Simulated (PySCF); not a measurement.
**Run report: DyP$_{2}$H$_{6}$ (charge +3), single-point calculation**

System: DyP$_{2}$H$_{6}$, charge +3.
Method: RKS B3LYP, Dy lcecp-1-SVP with ECP55, P def2-SVP, H def2-SVP; non-relativistic Hamiltonian with a scalar-relativistic core potential; density fitting (PySCF 2.14.0).

Some settings of this run were made unusual or wrong on purpose.

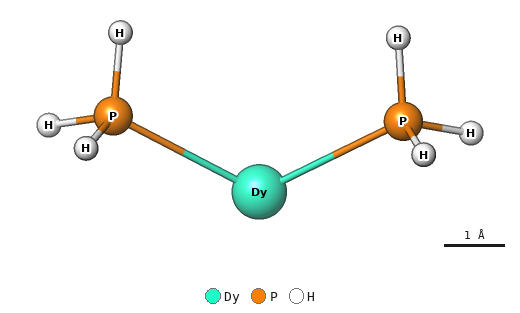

The structure (ball-and-stick view, seen at a tilt). Sticks mark near contacts. Bond lengths as drawn: Dy–P 2.94 Å and H–P 1.42 Å.

## Input file
```python
mol = gto.M(atom='''
Dy     1.31741     0.60645    -0.00000
P     -0.16915    -0.08226     2.44028
H      0.69868    -0.27273     3.55143
H     -1.08688     0.92873     2.83906
H     -0.93150    -1.27748     2.33694
P     -0.16915    -0.08226    -2.44028
H      0.69868    -0.27273    -3.55143
H     -0.93150    -1.27748    -2.33694
H     -1.08688     0.92873    -2.83906''',
    basis={'Dy': 'lcecp-1-SVP', 'P': 'def2-SVP', 'H': 'def2-SVP'},
    ecp={'Dy': 'lcecp-1-SVP'},
    charge=3, spin=0)
mf = dft.RKS(mol, xc='B3LYP')
mf.grids.atom_grid = (50, 194)  # f atoms: at least (60, 302), unpruned
mf = mf.density_fit()  # Dy AutoAux, P def2-universal-JKFIT, H def2-universal-JKFIT
mf.conv_tol = 1e-08; mf.max_cycle = 93
mf.kernel(dm0)
```

The script is an equivalent of the set-up of the self-consistent field. The run itself was carried out by a driver, which started from the orbitals of the step before it where there was one and computed the further properties.

Launch command:
```bash
OMP_NUM_THREADS=2 python <driver script>
```

## The program's output
```
init E= -707.89219704786
  HOMO = -0.557747972110905  LUMO = -0.549362682825017  gap/eV = 0.22818
cycle= 1 E= -708.149920099619  delta_E= -0.258  |g|= 5.17  |ddm|= 26.7
  HOMO = -1.2770384145522  LUMO = -1.15295764689674  gap/eV = 3.37641
cycle= 2 E= -684.910724703583  delta_E= 23.2  |g|= 4.82  |ddm|= 13.7
  HOMO = -0.987042063891568  LUMO = -0.869405269700223  gap/eV = 3.20106
cycle= 3 E= -701.179622866941  delta_E= -16.3  |g|= 4.57  |ddm|= 16.2
  HOMO = -0.820350493853214  LUMO = -0.555081813126431  gap/eV = 7.21833
cycle= 4 E= -721.718929117804  delta_E= -20.5  |g|= 0.684  |ddm|=   11
  HOMO = -0.819040951087732  LUMO = -0.643103457396542  gap/eV = 4.78750
cycle= 5 E= -721.942349792234  delta_E= -0.223  |g|= 0.369  |ddm|= 1.59
  HOMO = -0.809276576382332  LUMO = -0.624794828910408  gap/eV = 5.02000
cycle= 6 E= -721.989130285878  delta_E= -0.0468  |g|= 0.167  |ddm|= 0.507
  HOMO = -0.815956706379065  LUMO = -0.635186558327064  gap/eV = 4.91901
cycle= 7 E= -721.999834683774  delta_E= -0.0107  |g|= 0.0862  |ddm|= 0.221
  HOMO = -0.817235316557023  LUMO = -0.648794074405763  gap/eV = 4.58352
cycle= 8 E= -722.004091475415  delta_E= -0.00426  |g|= 0.0219  |ddm|= 0.188
  HOMO = -0.816350153525958  LUMO = -0.651638831851145  gap/eV = 4.48202
cycle= 9 E= -722.004311226932  delta_E= -0.00022  |g|= 0.00474  |ddm|= 0.0407
  HOMO = -0.816951827202683  LUMO = -0.65294450000361  gap/eV = 4.46287
cycle= 10 E= -722.004322069143  delta_E= -1.08e-05  |g|= 0.00112  |ddm|= 0.0119
  HOMO = -0.816835809859725  LUMO = -0.652686783376711  gap/eV = 4.46672
cycle= 11 E= -722.004322683396  delta_E= -6.14e-07  |g|= 0.000119  |ddm|= 0.00251
  HOMO = -0.816829064174068  LUMO = -0.652656420776749  gap/eV = 4.46737
cycle= 12 E= -722.004322689784  delta_E= -6.39e-09  |g|= 3.15e-05  |ddm|= 0.00038
  HOMO = -0.816829487232751  LUMO = -0.652660033962623  gap/eV = 4.46728
```

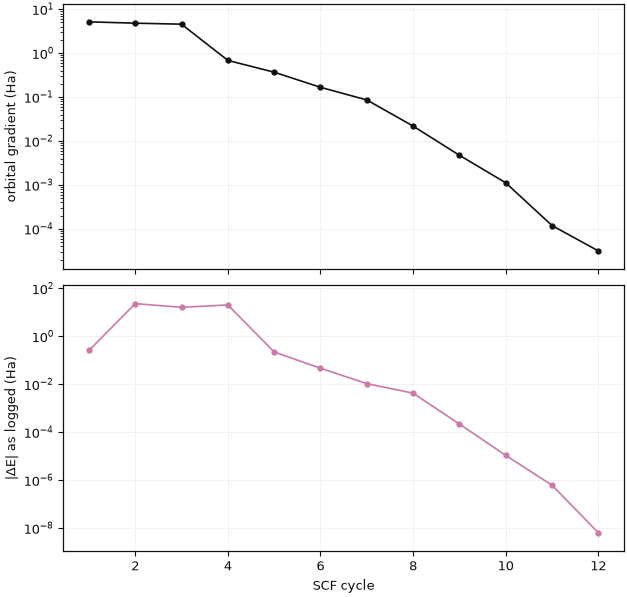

Convergence of the self-consistent field: orbital gradient and size of the energy change against the SCF cycle. The residual falls at every step.

```
Extra cycle  E= -722.004322690092  delta_E= -3.08e-10  |g|= 2.49e-05  |ddm|= 9.2e-05
converged SCF energy = -722.004322690092
```

## Outcome

```tsv
quantity	value
outcome	converged
total energy	−722.004323 hartree
HOMO	−22.23 eV
LUMO	−17.76 eV
largest force (length of the vector)	0.005 eV/Å
hardware	2 threads of Arm Neoverse V1, 24 GiB of memory available, shared host
wall time	4.4 s (CPU time 8.9 s)
peak memory	2.2 GiB
```

Some settings of this run were drawn to be unusual or wrong (changed: guess = 1e). It converged; results that depend on the unusual settings are not reference values.
